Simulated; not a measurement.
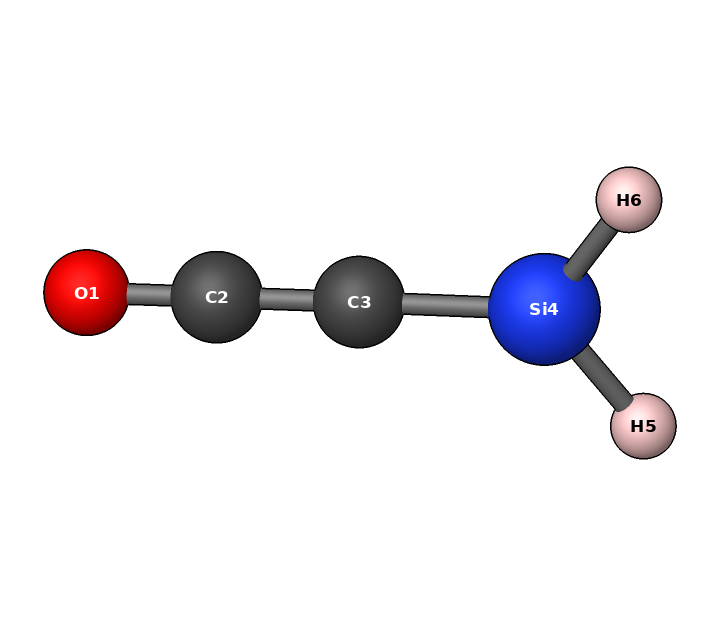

The questions are on Mulliken charges. Computed geometry: PBE-D4/def2-SVP optimisation. No frequency run is at hand to confirm it as a minimum. Level of theory: RKS PBE-D4/def2-SVP.

### Which atom carries the highest charge (most positive or least negative)?

Si4 (0.28 e).

### And the lowest?

C3 (−0.27 e).

Give the Mulliken charges atom by atom.

| atom | value (e) |
| --- | --- |
| O1 | −0.04 |
| C2 | 0.08 |
| C3 | −0.27 |
| Si4 | 0.28 |
| H5 | −0.03 |
| H6 | −0.03 |

Mulliken values depend strongly on the basis set and can even reverse the polarity of a bond.

Cost: the run behind this (6 atoms in its input) took 5.5 s on 2 threads of Arm Neoverse V1. The host was shared, so the time is rough. The program was a development build.
